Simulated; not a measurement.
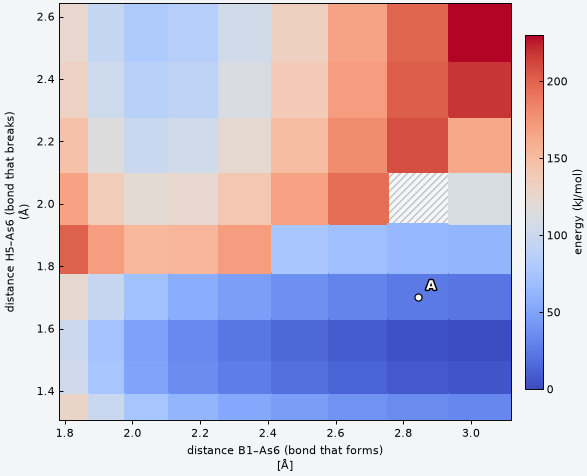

The reacting system AsBH6O (fragments BH₃O + AsH₃ where the first distance is long, AsBH₆O where the second is long). First axis: distance B1–As6 (bond that forms). Second axis: distance H5–As6 (bond that breaks). Relaxed at each point: all other coordinates. Grid: 9 × 9 points. At 1 point there is no value. Points are written as (first, second). All energies are given in kJ/mol relative to the lowest grid point. Energies and slopes of some neighbouring points disagree (a jump in structure or state, or too coarse a mesh). The reference is spin-restricted, so regions where a bond is pulled apart into radicals lie too high. Computed with an electronic-structure code, RKS CAM-B3LYP-D4/def2-SVP.

The picture shows one coloured cell a grid point, hatched blanks where no value was computed, the point A.

**Which way does the force act at A, and how strong is it?**

A, at (2.843 Å, 1.702 Å), is not a stationary point. The computed force is 24 kJ/mol for each Å towards larger values of the first coordinate and 220 kJ/mol for each Å towards smaller values of the second coordinate.

Timing: the run behind this (9 atoms in its input) took 41 min on one thread of Arm Neoverse V1. Launch command: `dft run input.yaml --threads 1 --pin off --max-ram 2560MiB --backend cpu --events-out ev --progress --plain --runs-dir out`. The host was shared, so the time is rough. The program was a development build.
